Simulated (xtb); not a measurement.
**Frequency calculation, with input and output: CH8Si3 (part 1 of 2)**

System: CH8Si3.
Method: GFN1-xTB (xtb 6.7.1).

The geometry was optimised with GFN1-xTB.

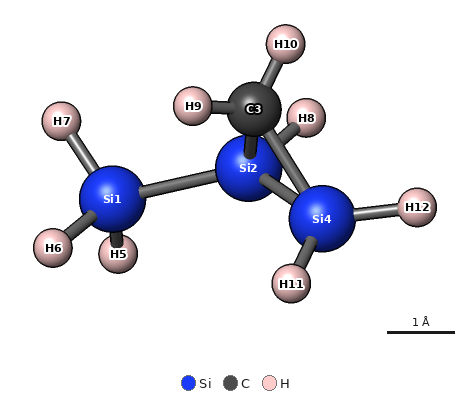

The structure as given in the input (ball-and-stick view, seen at a tilt; atoms are numbered from 1 in the order of the input). Bond lengths as drawn: C–H 1.09 to 1.10 Å, C–Si 1.94 to 1.99 Å, H–Si 1.46 to 1.47 Å and Si–Si 2.27 to 2.32 Å.

**Results in brief**

```csv
quantity,value
outcome,converged
electrons treated,24
total energy,−11.910221 hartree
dispersion energy,−0.004539 hartree
basis functions,50
HOMO,−10.53 eV
LUMO,−7.70 eV
zero-point energy,0.071389 hartree
dipole moment,0.44 D
"wavenumbers, lowest and highest",62 and 2980 cm⁻¹
hardware,"1 thread of Intel Xeon @ 2.50GHz (Skylake/Cascade Lake), 189 GiB of memory available, shared host"
wall time,2.6 s
peak memory,0.071 GiB
```

Settings chosen away from the usual ones: method = gfn1-xtb; task = frequencies; x = {"symmetry_threshold": 0.0001}; geo = {"prev": "A"}.

**Input (struc.xyz)**
```
12

Si    -1.70521     1.37612     0.73856
Si    -0.00824     0.46427    -0.55340
C      1.47042    -0.55038     0.30793
Si     0.65026    -1.64614    -1.07319
H     -2.82082     1.91950    -0.03486
H     -2.32102     0.39976     1.63746
H     -1.29460     2.47220     1.61550
H      0.60024     1.48120    -1.42734
H      1.33811    -0.85603     1.35165
H      2.49496    -0.17690     0.21875
H      0.07257    -2.89387    -0.59343
H      1.52335    -1.98974    -2.18762
```

**File xcontrol**
```
$symmetry
   desy=0.0001
$end
```

Launch command:
```bash
xtb struc.xyz --gfn 1 -I xcontrol --hess -P 1 > xtb.out 2> xtb.err
```

**Output**
```
* xtb version 6.7.1
   ID    Z sym.   atoms
    1   14 Si     1, 2, 4
    2    6 C      3
    3    1 H      5-12

           -------------------------------------------------
          |                Calculation Setup                |
           -------------------------------------------------

          program call               : xtb struc.xyz --gfn 1 -I xcontrol --hess -P 1
          coordinate file            : struc.xyz
          omp threads                :                     1

           -------------------------------------------------
          |                 G F N 1 - x T B                 |
           -------------------------------------------------

      * Hamiltonian:
        H0-scaling (s, p, d)           1.850000    2.250000    2.000000
        zeta-weighting                 0.000000
      * Dispersion:
        s8                             2.400000
        a1                             0.630000
        a2                             5.000000
        s9                             0.000000
      * Repulsion:
        kExp                           1.500000
        rExp                           1.000000
      * Coulomb:
        alpha                          2.000000
        third order                    atomic
        anisotropic                    false
      * Halogen bond correction:
        rad-scale                      1.300000
        damping                        0.440000

          ...................................................
          :                      SETUP                      :
          :.................................................:
          :  # basis functions                  50          :
          :  # atomic orbitals                  47          :
          :  # shells                           27          :
          :  # electrons                        24          :
          :  # halogen bonds                     0          :
          :  max. iterations                   250          :
          :  Hamiltonian                  GFN1-xTB          :
          :  restarted?                      false          :
          :  GBSA solvation                  false          :
          :  PC potential                    false          :
          :  electronic temp.          300.0000000     K    :
          :  accuracy                    1.0000000          :
          :  -> integral cutoff          0.2500000E+02      :
          :  -> integral neglect         0.1000000E-07      :
          :  -> SCF convergence          0.1000000E-05 Eh   :
          :  -> wf. convergence          0.2000000E-04 e    :
          :  Broyden damping             0.4000000          :
          :  net charge                          0          :
          :  unpaired electrons                  0          :
          ...................................................

 iter      E             dE          RMSdq      gap      omega  full diag
   1    -12.0088955 -0.120089E+02  0.629E+00    3.07       0.0  T
   2    -12.0291883 -0.202927E-01  0.369E+00    2.89       1.0  T
   3    -12.0295088 -0.320535E-03  0.529E-01    2.78       1.0  T
   4    -12.0309513 -0.144253E-02  0.122E-01    2.83       1.0  T
   5    -12.0311512 -0.199855E-03  0.204E-02    2.83       1.4  T
   6    -12.0311541 -0.288135E-05  0.820E-03    2.83       3.5  T
   7    -12.0311541 -0.861755E-07  0.326E-03    2.83       8.8  T
   8    -12.0311542 -0.152498E-07  0.189E-04    2.83     152.8  T
   9    -12.0311542 -0.179021E-09  0.541E-05    2.83     533.7  T

   *** convergence criteria satisfied after 9 iterations ***

         #    Occupation            Energy/Eh            Energy/eV
      -------------------------------------------------------------
         1        2.0000           -0.6647668             -18.0892
       ...           ...                  ...                  ...
         6        2.0000           -0.4809484             -13.0873
         7        2.0000           -0.4801357             -13.0652
         8        2.0000           -0.4776723             -12.9981
         9        2.0000           -0.4745391             -12.9129
        10        2.0000           -0.4424491             -12.0397
        11        2.0000           -0.4144496             -11.2777
        12        2.0000           -0.3869910             -10.5306 (HOMO)
        13                         -0.2829989              -7.7008 (LUMO)
        14                         -0.2653600              -7.2208
        15                         -0.2436322              -6.6296
        16                         -0.2195622              -5.9746
        17                         -0.2031512              -5.5280
       ...                                ...                  ...
        47                          2.3607919              64.2404
      -------------------------------------------------------------
                  HL-Gap            0.1039921 Eh            2.8298 eV
             Fermi-level           -0.3349950 Eh           -9.1157 eV

 SCC (total)                   0 d,  0 h,  0 min,  0.039 sec
 SCC setup                      ...        0 min,  0.000 sec (  0.588%)
 Dispersion                     ...        0 min,  0.000 sec (  0.248%)
 classical contributions        ...        0 min,  0.000 sec (  0.119%)
 integral evaluation            ...        0 min,  0.009 sec ( 24.215%)
 iterations                     ...        0 min,  0.009 sec ( 24.065%)
 molecular gradient             ...        0 min,  0.019 sec ( 49.478%)
 printout                       ...        0 min,  0.000 sec (  1.181%)

         :::::::::::::::::::::::::::::::::::::::::::::::::::::
         ::                     SUMMARY                     ::
         :::::::::::::::::::::::::::::::::::::::::::::::::::::
         :: total energy             -11.910220528192 Eh    ::
         :: gradient norm              0.000040156779 Eh/a0 ::
         :: HOMO-LUMO gap              2.829770241442 eV    ::
         ::.................................................::
         :: SCC energy               -12.031154160092 Eh    ::
         :: -> electrostatic           0.009775766341 Eh    ::
         :: repulsion energy           0.125472768671 Eh    ::
         :: dispersion energy         -0.004539136771 Eh    ::
         :: halogen bond corr.         0.000000000000 Eh    ::
         :: add. restraining           0.000000000000 Eh    ::
         :: total charge               0.000000000000 e     ::
         :::::::::::::::::::::::::::::::::::::::::::::::::::::

           -------------------------------------------------
          |                Numerical Hessian                |
           -------------------------------------------------
step length          :   0.00500
SCC accuracy         :   0.30000
Hessian scale factor :   1.00000
frozen atoms in %    :   0.00000    0
RMS gradient         :   0.00004
estimated CPU  time      0.04 min

writing file <hessian>.

 projected vibrational frequencies (cm⁻¹)
eigval :       -0.00    -0.00    -0.00     0.00     0.00     0.00
eigval :       61.80    72.43    94.87   280.90   365.41   377.36
eigval :      402.31   414.61   435.58   505.10   563.53   565.78
eigval :      630.97   651.23   727.49   759.88   823.36   841.21
eigval :      862.26   865.19   875.72  1353.18  2070.24  2151.80
eigval :     2153.81  2157.05  2166.63  2171.55  2955.12  2979.56
           -------------------------------------------------
          |                Property Printout                |
           -------------------------------------------------

    * Orbital Energies and Occupations

         #    Occupation            Energy/Eh            Energy/eV
      -------------------------------------------------------------
         1        2.0000           -0.6647673             -18.0892
         2        2.0000           -0.6398213             -17.4104
         3        2.0000           -0.5908196             -16.0770
         4        2.0000           -0.5814863             -15.8230
         5        2.0000           -0.5137219             -13.9791
         6        2.0000           -0.4809488             -13.0873
         7        2.0000           -0.4801363             -13.0652
         8        2.0000           -0.4776725             -12.9981
         9        2.0000           -0.4745392             -12.9129
        10        2.0000           -0.4424492             -12.0397
        11        2.0000           -0.4144497             -11.2777
        12        2.0000           -0.3869912             -10.5306 (HOMO)
        13                         -0.2829993              -7.7008 (LUMO)
        14                         -0.2653604              -7.2208
        15                         -0.2436326              -6.6296
        16                         -0.2195627              -5.9746
        17                         -0.2031517              -5.5280
        18                         -0.1863903              -5.0719
        19                         -0.1635888              -4.4515
        20                         -0.1528248              -4.1586
        21                         -0.1239907              -3.3740
        22                         -0.1127489              -3.0681
        23                         -0.0886899              -2.4134
       ...                                ...                  ...
        47                          2.3607916              64.2404
      -------------------------------------------------------------
                  HL-Gap            0.1039919 Eh            2.8298 eV
             Fermi-level           -0.3349952 Eh           -9.1157 eV

  Mulliken/CM5 charges         n(s)   n(p)   n(d)
     1Si    0.18377 -0.07032   1.331  2.042  0.443
     2Si    0.10250 -0.01952   1.347  2.030  0.520
     3C    -0.25680 -0.29576   1.041  3.216  0.000
     4Si    0.19018 -0.02049   1.319  1.952  0.538
     5H    -0.06517  0.02010   1.065  0.000  0.000
     6H    -0.06604  0.01918   1.066  0.000  0.000
     7H    -0.06146  0.02371   1.061  0.000  0.000
     8H    -0.05269  0.03256   1.053  0.000  0.000
     9H     0.06551  0.12156   0.934  0.000  0.000
    10H     0.06798  0.12333   0.932  0.000  0.000
    11H    -0.05511  0.03165   1.055  0.000  0.000
    12H    -0.05268  0.03400   1.053  0.000  0.000
```
